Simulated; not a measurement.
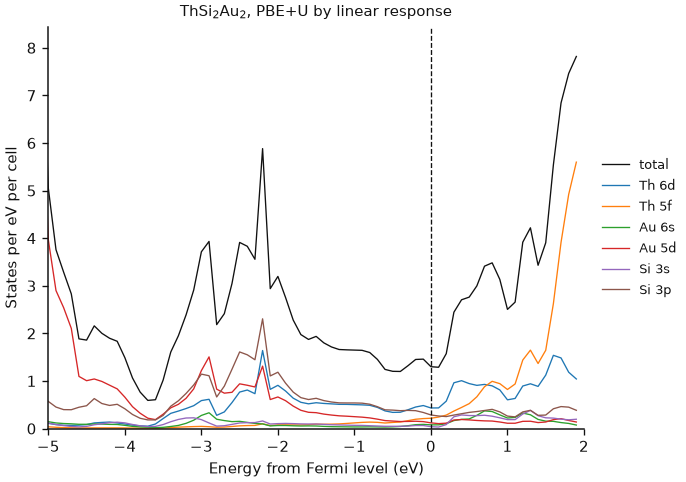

Density of states. Energies are counted from the Fermi level. The partial curves are projected on Löwdin-orthogonalised atomic shells.

Structure: ThSi₂Au₂, space group I4/mmm, 5 atoms in the cell, ThCr2Si2 type.

Level of theory: DFT PBE+U by linear response, scalar-relativistic, plane waves, PAW, no spin polarisation, 8×8×8 k mesh, Gaussian smearing of 0.05 eV.

Question: What is the density of states at the Fermi level?

Answer: It is a metal. The density of states at the Fermi level is about 1.4 per eV and cell (mean within 0.25 eV), or 0.28 per atom.

Question: What carries the states at the Fermi level?

Answer: By projected weight, the states within 0.3 eV of the Fermi level are Th 6d (35 %), Si 3p (25 %) and Th 5f (15 %).

Spin-orbit coupling is left out, which matters for Th and Au.

The run behind this (5 atoms in its input) took 36 s on 8 threads of Arm Neoverse V2, with a peak memory of 1.4 GiB. The host was shared with other jobs. The program was a development build.
